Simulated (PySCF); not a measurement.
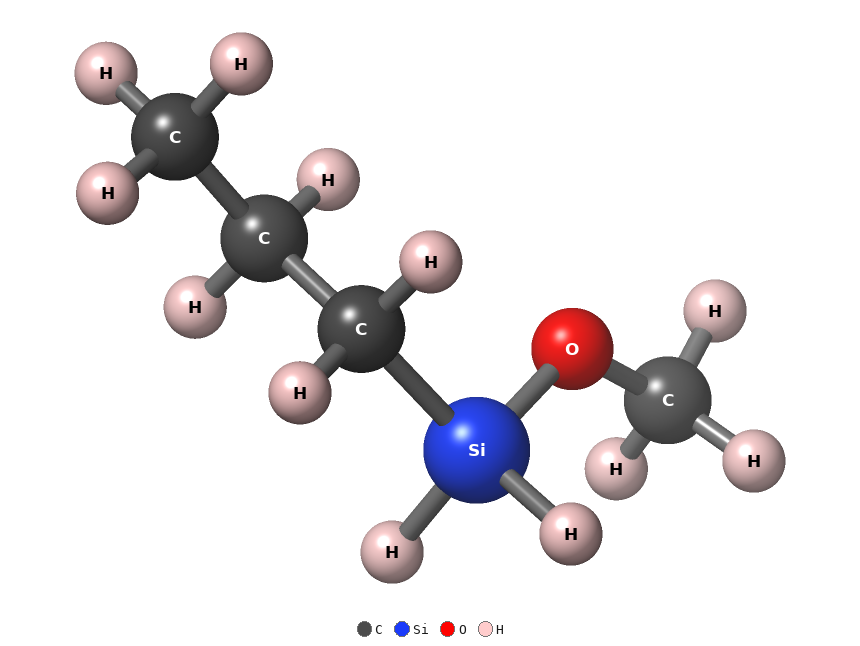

Ball-and-stick drawing of a structure. Every bond is drawn as one stick, whatever its order.

Computed geometry: PBE0-D3(BJ)/def2-SVP optimisation. No frequency run is at hand to confirm it as a minimum.

**Which formula does it have?**

C₄H₁₂OSi, 18 atoms: 4 carbon, 12 hydrogen, 1 oxygen and 1 silicon.

**What is its SMILES?**

CCC[SiH2]OC

**Describe its rings.**

It has no ring.

The PBE0-D3(BJ)/def2-SVP geometry optimisation behind this (18 atoms in its input) took 46 s of wall time on one thread (processor not recorded).
